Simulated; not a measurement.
# Infrared lines of YP

YP (space group F4̄3m, No. 216), a = 6.224 Å. The modes were computed with PBEsol by linear response (a plane-wave cutoff of 420 eV and 8 × 8 × 8 k-points), at the computed lattice constants. Each line is drawn with a width of 8 cm⁻¹, chosen for the plot; the lines are those of transverse modes, and the longitudinal ones of polar modes lie higher.

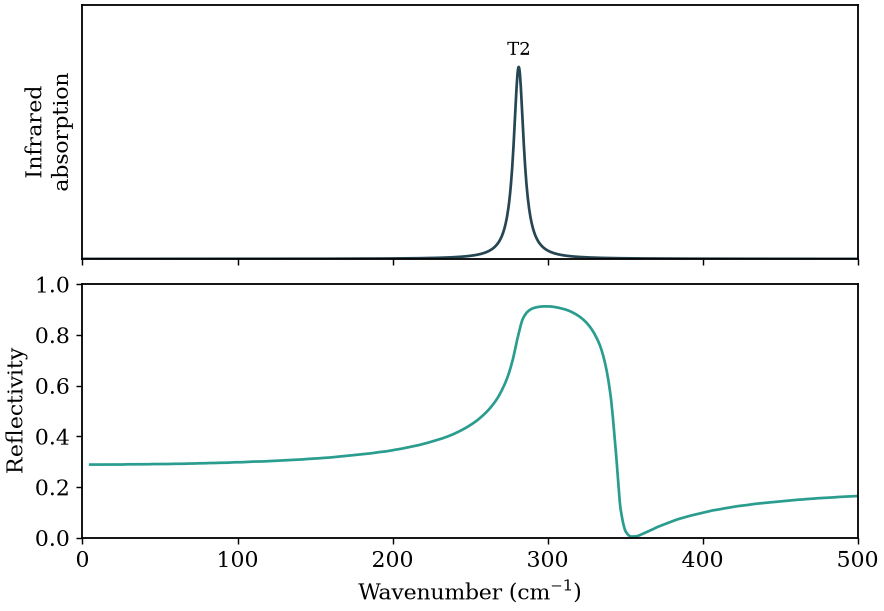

With two atoms in the primitive cell there are 3 optical modes. The two transverse ones lie at 281.4 cm⁻¹; the longitudinal one is lifted by its electric field. The vibrations raise the dielectric constant from 7.33 (electrons alone) to 11.05. By the Lyddane–Sachs–Teller relation the longitudinal partner of the single infrared mode then lies at 345 cm⁻¹. More than 80 % of the light is reflected from about 280 to 330 cm⁻¹: the reststrahlen band. The reflectivity treats each mode as an oscillator whose damping is assumed to be 2 % of its frequency.

This is a hypothetical crystal: its structure was drawn up for calculations, not measured.

Run time: 27 s on 2 threads of Arm Neoverse V2, shared host (DFPT phonons, PBEsol, YP, 2 atoms, k-mesh 8×8×8, cutoff 420 eV).
